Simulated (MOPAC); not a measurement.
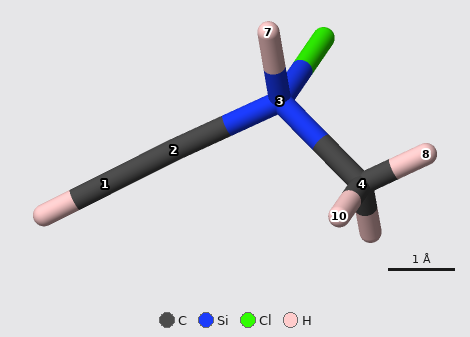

*The structure as given in the input (stick view, seen at a tilt; atoms are numbered from 1 in the order of the input).*

Bond lengths as drawn: Cl–Si 2.08 Å, C–C 1.20 Å, C–H 1.06 to 1.10 Å, C–Si 1.82 to 1.85 Å and H–Si 1.48 Å.

## Geometry relaxation, with input and output: C₃H₅ClSi (part 1 of 2)

The run: geometry relaxation of C₃H₅ClSi, SMILES C#C[SiH](C)Cl. Method and program: PM3, closed shell (MOPAC 23.2.5).

The atoms were displaced at random from an optimised geometry.

## The input (run.mop)
```
PM3 GNORM=0.01 CYCLES=300 GRADIENTS BONDS EF DISP AUX(PRECISION=6) T=10M THREADS=1
C3H5ClSi

C      0.027618     1.012130     2.422937
C     -0.031014     0.840390     1.234845
Si    -0.146326     0.515383    -0.551696
C      0.310599    -1.225547    -0.972059
Cl    -2.101986     0.878311    -1.148301
H      0.133019     1.168729     3.470405
H      0.696380     1.501307    -1.266738
H      0.226764    -1.416187    -2.052443
H     -0.330166    -1.914643    -0.467547
H      1.344353    -1.407305    -0.671901
```

Run as:
```bash
mopac run.mop
```

## The program's output
```
MOPAC v23.2.5
PM3 CALCULATION RESULTS

 *  PM3        - The PM3 Hamiltonian to be used
 *  EF         - USE EF ROUTINE FOR MINIMUM SEARCH
 *  THREADS=1  - MULTI-THREADING NOT USED
 *  CYCLES=    - DO A MAXIMUM OF 300 STEPS
 *  GNORM      - EXIT WHEN GRADIENT NORM DROPS BELOW 0.010
 *  AUX        - OUTPUT AUXILIARY INFORMATION
 *  GRADIENTS  - ALL GRADIENTS TO BE PRINTED
 *  DISP       - PRINT DISPERSION AND HYDROGEN BOND ENERGIES
 *  BONDS      - FINAL BOND-ORDER MATRIX TO BE PRINTED
PM3 GNORM=0.01 CYCLES=300 GRADIENTS BONDS EF DISP AUX(PRECISION=6) T=10M THREADS=1
 C3H5ClSi

   ATOM   CHEMICAL          X               Y               Z
  NUMBER   SYMBOL      (ANGSTROMS)     (ANGSTROMS)     (ANGSTROMS)

     1       C          0.02761800  *   1.01213000  *   2.42293700  *
     2       C         -0.03101400  *   0.84039000  *   1.23484500  *
     3      Si         -0.14632600  *   0.51538300  *  -0.55169600  *
     4       C          0.31059900  *  -1.22554700  *  -0.97205900  *
     5      Cl         -2.10198600  *   0.87831100  *  -1.14830100  *
     6       H          0.13301900  *   1.16872900  *   3.47040500  *
     7       H          0.69638000  *   1.50130700  *  -1.26673800  *
     8       H          0.22676400  *  -1.41618700  *  -2.05244300  *
     9       H         -0.33016600  *  -1.91464300  *  -0.46754700  *
    10       H          1.34435300  *  -1.40730500  *  -0.67190100  *

          CARTESIAN COORDINATES

    NO.       ATOM           X           Y           Z

     1         C          0.0276      1.0121      2.4229
     2         C         -0.0310      0.8404      1.2348
     3        Si         -0.1463      0.5154     -0.5517
     4         C          0.3106     -1.2255     -0.9721
     5        Cl         -2.1020      0.8783     -1.1483
     6         H          0.1330      1.1687      3.4704
     7         H          0.6964      1.5013     -1.2667
     8         H          0.2268     -1.4162     -2.0524
     9         H         -0.3302     -1.9146     -0.4675
    10         H          1.3444     -1.4073     -0.6719

           Empirical Formula: C3 H5 Si Cl  =    10 atoms

      MOLECULAR POINT GROUP   :   C1

      RHF CALCULATION, NO. OF DOUBLY OCCUPIED LEVELS = 14

          Geometry optimization using EF

          DIAGONAL MATRIX USED AS START HESSIAN
```

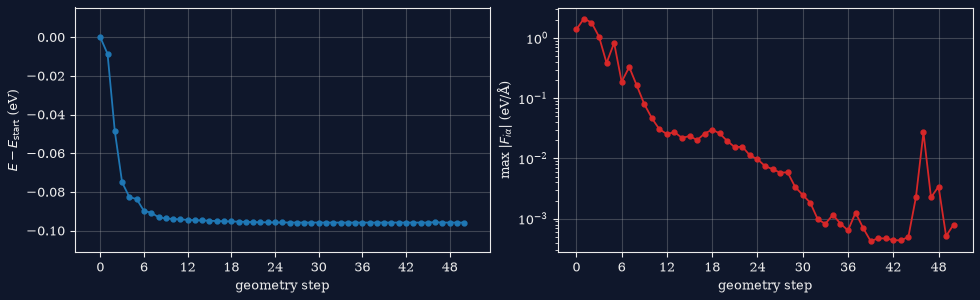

*Progress of the relaxation, step by step (steps are counted from 0).*

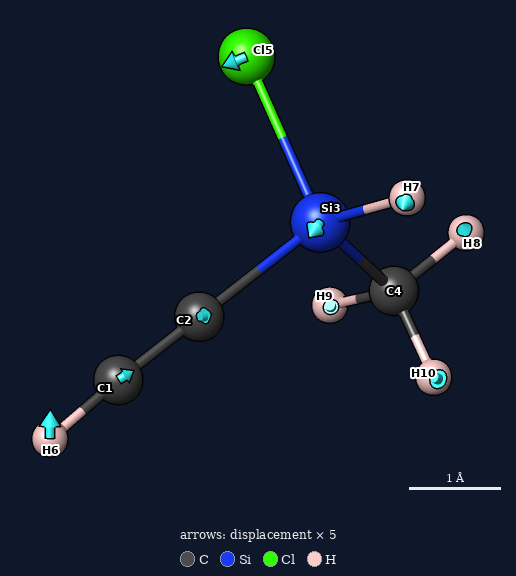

*The starting structure with the displacements as teal arrows, magnified 5 times (ball-and-stick view, seen at a tilt). The two geometries are laid on each other by the best rigid fit.*

The energy falls by 0.096 eV in 50 geometry steps. The largest force component goes from 1.4 to 0.0008 eV/Å. H6 moves most after the best rigid fit: 0.068 Å. By element the largest moves are H 0.068 Å, Cl 0.062 Å, Si 0.054 Å, C 0.043 Å. Among the contacts that change: C2–Si3 1.820 → 1.734 Å, Si3–Cl5 2.077 → 2.110 Å, C4–H9 1.068 → 1.094 Å, Si3–C4 1.848 → 1.872 Å. Among the angles that change: C2–C1–H6 177.1° → 179.8°. (Atoms are counted from 1 in the order of the input.)

```
 CYCLE:     1 TIME:   0.008 TIME LEFT: 10.00M  GRAD.:    52.581 HEAT: -9.600455
 CYCLE:     2 TIME:   0.000 TIME LEFT: 10.00M  GRAD.:    79.863 HEAT: -9.799191
 CYCLE:     3 TIME:   0.008 TIME LEFT: 10.00M  GRAD.:    59.234 HEAT: -10.72251
 CYCLE:     4 TIME:   0.000 TIME LEFT: 10.00M  GRAD.:    35.797 HEAT: -11.33037
 CYCLE:     5 TIME:   0.000 TIME LEFT: 10.00M  GRAD.:    13.641 HEAT: -11.50614
 CYCLE:     6 TIME:   0.000 TIME LEFT: 10.00M  GRAD.:    25.808 HEAT: -11.52963
 CYCLE:     7 TIME:   0.008 TIME LEFT: 10.00M  GRAD.:     9.312 HEAT: -11.67149
 CYCLE:     8 TIME:   0.000 TIME LEFT: 10.00M  GRAD.:    14.065 HEAT: -11.69152
 CYCLE:     9 TIME:   0.000 TIME LEFT: 10.00M  GRAD.:     6.134 HEAT: -11.74633
 CYCLE:    10 TIME:   0.000 TIME LEFT: 10.00M  GRAD.:     2.882 HEAT: -11.76112
 CYCLE:    11 TIME:   0.008 TIME LEFT: 10.00M  GRAD.:     2.731 HEAT: -11.76683
 CYCLE:    12 TIME:   0.000 TIME LEFT: 10.00M  GRAD.:     1.787 HEAT: -11.77254
 CYCLE:    13 TIME:   0.000 TIME LEFT: 10.00M  GRAD.:     1.600 HEAT: -11.77735
 CYCLE:    14 TIME:   0.000 TIME LEFT: 10.00M  GRAD.:     1.456 HEAT: -11.78207
 CYCLE:    15 TIME:   0.000 TIME LEFT: 10.00M  GRAD.:     1.236 HEAT: -11.78438
 CYCLE:    16 TIME:   0.008 TIME LEFT: 10.00M  GRAD.:     1.258 HEAT: -11.78824
 CYCLE:    17 TIME:   0.000 TIME LEFT: 10.00M  GRAD.:     1.281 HEAT: -11.79169
 CYCLE:    18 TIME:   0.000 TIME LEFT: 10.00M  GRAD.:     1.187 HEAT: -11.79441
 CYCLE:    19 TIME:   0.000 TIME LEFT: 10.00M  GRAD.:     1.096 HEAT: -11.79683
 CYCLE:    20 TIME:   0.000 TIME LEFT: 10.00M  GRAD.:     1.060 HEAT: -11.79906
 CYCLE:    21 TIME:   0.008 TIME LEFT: 10.00M  GRAD.:     1.026 HEAT: -11.80152
 CYCLE:    22 TIME:   0.000 TIME LEFT: 10.00M  GRAD.:     0.920 HEAT: -11.80414
 CYCLE:    23 TIME:   0.000 TIME LEFT: 10.00M  GRAD.:     0.833 HEAT: -11.80630
 CYCLE:    24 TIME:   0.000 TIME LEFT: 10.00M  GRAD.:     0.681 HEAT: -11.80741
 CYCLE:    25 TIME:   0.008 TIME LEFT: 10.00M  GRAD.:     0.511 HEAT: -11.80828
 CYCLE:    26 TIME:   0.000 TIME LEFT: 10.00M  GRAD.:     0.408 HEAT: -11.80877
 CYCLE:    27 TIME:   0.000 TIME LEFT: 10.00M  GRAD.:     0.353 HEAT: -11.80916
 CYCLE:    28 TIME:   0.000 TIME LEFT: 10.00M  GRAD.:     0.324 HEAT: -11.80939
 CYCLE:    29 TIME:   0.008 TIME LEFT: 10.00M  GRAD.:     0.240 HEAT: -11.80953
 CYCLE:    30 TIME:   0.000 TIME LEFT: 10.00M  GRAD.:     0.166 HEAT: -11.80966
 CYCLE:    31 TIME:   0.000 TIME LEFT: 10.00M  GRAD.:     0.120 HEAT: -11.80971
 CYCLE:    32 TIME:   0.000 TIME LEFT: 10.00M  GRAD.:     0.076 HEAT: -11.80972
 CYCLE:    33 TIME:   0.000 TIME LEFT: 10.00M  GRAD.:     0.059 HEAT: -11.80974
 CYCLE:    34 TIME:   0.008 TIME LEFT: 10.00M  GRAD.:     0.047 HEAT: -11.80974
 CYCLE:    35 TIME:   0.000 TIME LEFT: 10.00M  GRAD.:     0.071 HEAT: -11.80975
 CYCLE:    36 TIME:   0.000 TIME LEFT: 10.00M  GRAD.:     0.034 HEAT: -11.80976
 CYCLE:    37 TIME:   0.000 TIME LEFT: 10.00M  GRAD.:     0.026 HEAT: -11.80976
 CYCLE:    38 TIME:   0.000 TIME LEFT: 10.00M  GRAD.:     0.047 HEAT: -11.80976
 CYCLE:    39 TIME:   0.008 TIME LEFT: 10.00M  GRAD.:     0.029 HEAT: -11.80976
 CYCLE:    40 TIME:   0.000 TIME LEFT: 10.00M  GRAD.:     0.023 HEAT: -11.80977
 CYCLE:    41 TIME:   0.000 TIME LEFT: 10.00M  GRAD.:     0.025 HEAT: -11.80977
 CYCLE:    42 TIME:   0.000 TIME LEFT: 10.00M  GRAD.:     0.026 HEAT: -11.80977
 CYCLE:    43 TIME:   0.000 TIME LEFT: 10.00M  GRAD.:     0.021 HEAT: -11.80977
 CYCLE:    44 TIME:   0.008 TIME LEFT: 10.00M  GRAD.:     0.029 HEAT: -11.80974
 CYCLE:    45 TIME:   0.000 TIME LEFT: 10.00M  GRAD.:     0.027 HEAT: -11.80975
 CYCLE:    46 TIME:   0.000 TIME LEFT: 10.00M  GRAD.:     0.086 HEAT: -11.80975
 CYCLE:    47 TIME:   0.008 TIME LEFT: 10.00M  GRAD.:     1.299 HEAT: -11.80482
 CYCLE:    48 TIME:   0.000 TIME LEFT: 10.00M  GRAD.:     0.080 HEAT: -11.80975
 CYCLE:    49 TIME:   0.000 TIME LEFT: 10.00M  GRAD.:     0.135 HEAT: -11.80971
 CYCLE:    50 TIME:   0.000 TIME LEFT: 10.00M  GRAD.:     0.027 HEAT: -11.80974
 CYCLE:    51 TIME:   0.008 TIME LEFT: 10.00M  GRAD.:     0.030 HEAT: -11.80975

 HEAT OF FORMATION IS ESSENTIALLY STATIONARY

 -------------------------------------------------------------------------------
 PM3 GNORM=0.01 CYCLES=300 GRADIENTS BONDS EF DISP AUX(PRECISION=6) T=10M THREADS=1
 C3H5ClSi

     GEOMETRY OPTIMISED USING EIGENVECTOR FOLLOWING (EF).
     SCF FIELD WAS ACHIEVED

                              PM3 CALCULATION

          FINAL HEAT OF FORMATION =        -11.80975 KCAL/MOL =     -49.41199 KJ/MOL

          TOTAL ENERGY            =     -18956.62946 KCAL/MOL = ELECTRONIC ENERGY + CORE-CORE REPULSION
          ENERGY OF ATOMS         =      18944.81971 KCAL/MOL
                              SUM =        -11.80975 KCAL/MOL
          DISPERSION ENERGY       =          0.00000 KCAL/MOL
                              SUM =        -11.80975 KCAL/MOL = FINAL HEAT OF FORMATION

          TOTAL ENERGY            =       -822.03726 EV
          ELECTRONIC ENERGY       =      -2416.70760 EV
          CORE-CORE REPULSION     =       1594.67035 EV
          COSMO AREA              =        140.78 SQUARE ANGSTROMS
          COSMO VOLUME            =        131.66 CUBIC ANGSTROMS

          GRADIENT NORM           =          0.03001          =       0.00949 PER ATOM
          IONIZATION POTENTIAL    =          9.945500 EV
          HOMO LUMO ENERGIES (EV) =         -9.946 -0.117
          NO. OF FILLED LEVELS    =         14
          MOLECULAR WEIGHT        =        104.6110         POINT GROUP:  C1

          MOLECULAR DIMENSIONS (Angstroms)

            Atom       Atom       Distance
            H     8    H     6     6.05935
            H    10   Cl     5     4.14043
            H     7    H     9     3.49083

          SCF CALCULATIONS        =         57

          WALL-CLOCK TIME         =      0.109 SECONDS
          COMPUTATION TIME        =      0.108 SECONDS

       FINAL  POINT  AND  DERIVATIVES

   PARAMETER     ATOM    TYPE            VALUE        GRADIENT
      1          1  C    CARTESIAN X     0.017628     -0.003994  KCAL/ANGSTROM
      2          1  C    CARTESIAN Y     1.020288     -0.010365  KCAL/ANGSTROM
      3          1  C    CARTESIAN Z     2.372600      0.002368  KCAL/ANGSTROM
      4          2  C    CARTESIAN X    -0.035482      0.007065  KCAL/ANGSTROM
      5          2  C    CARTESIAN Y     0.817079      0.018446  KCAL/ANGSTROM
      6          2  C    CARTESIAN Z     1.195008     -0.005682  KCAL/ANGSTROM
      7          3 Si    CARTESIAN X    -0.121840     -0.002865  KCAL/ANGSTROM
      8          3 Si    CARTESIAN Y     0.530071     -0.003809  KCAL/ANGSTROM
      9          3 Si    CARTESIAN Z    -0.513317     -0.001743  KCAL/ANGSTROM
     10          4  C    CARTESIAN X     0.316214     -0.002945  KCAL/ANGSTROM
     11          4  C    CARTESIAN Y    -1.229946     -0.003217  KCAL/ANGSTROM
     12          4  C    CARTESIAN Z    -0.976087      0.002253  KCAL/ANGSTROM
     13          5 Cl    CARTESIAN X    -2.112940     -0.005623  KCAL/ANGSTROM
     14          5 Cl    CARTESIAN Y     0.878273      0.005643  KCAL/ANGSTROM
     15          5 Cl    CARTESIAN Z    -1.118933      0.004308  KCAL/ANGSTROM
     16          6  H    CARTESIAN X     0.062541     -0.001547  KCAL/ANGSTROM
     17          6  H    CARTESIAN Y     1.202727      0.000338  KCAL/ANGSTROM
     18          6  H    CARTESIAN Z     3.420467     -0.002237  KCAL/ANGSTROM
     19          7  H    CARTESIAN X     0.741929      0.000008  KCAL/ANGSTROM
     20          7  H    CARTESIAN Y     1.521061     -0.003503  KCAL/ANGSTROM
     21          7  H    CARTESIAN Z    -1.235536     -0.002179  KCAL/ANGSTROM
     22          8  H    CARTESIAN X     0.227932     -0.005684  KCAL/ANGSTROM
     23          8  H    CARTESIAN Y    -1.385364     -0.004542  KCAL/ANGSTROM
     24          8  H    CARTESIAN Z    -2.055856      0.000991  KCAL/ANGSTROM
     25          9  H    CARTESIAN X    -0.341417      0.009288  KCAL/ANGSTROM
     26          9  H    CARTESIAN Y    -1.950899     -0.001631  KCAL/ANGSTROM
     27          9  H    CARTESIAN Z    -0.481497      0.000058  KCAL/ANGSTROM
     28         10  H    CARTESIAN X     1.345609      0.006298  KCAL/ANGSTROM
     29         10  H    CARTESIAN Y    -1.465435      0.002639  KCAL/ANGSTROM
     30         10  H    CARTESIAN Z    -0.687381      0.001865  KCAL/ANGSTROM

   ATOM   CHEMICAL          X               Y               Z
  NUMBER   SYMBOL      (ANGSTROMS)     (ANGSTROMS)     (ANGSTROMS)

     1       C          0.01762768  *   1.02028758  *   2.37260049  *
     2       C         -0.03548242  *   0.81707866  *   1.19500753  *
     3      Si         -0.12184020  *   0.53007101  *  -0.51331726  *
     4       C          0.31621389  *  -1.22994643  *  -0.97608651  *
     5      Cl         -2.11294040  *   0.87827320  *  -1.11893282  *
     6       H          0.06254080  *   1.20272686  *   3.42046691  *
     7       H          0.74192891  *   1.52106077  *  -1.23553599  *
     8       H          0.22793179  *  -1.38536389  *  -2.05585634  *
     9       H         -0.34141662  *  -1.95089850  *  -0.48149695  *
    10       H          1.34560903  *  -1.46543550  *  -0.68738148  *

                             CARTESIAN COORDINATES
```
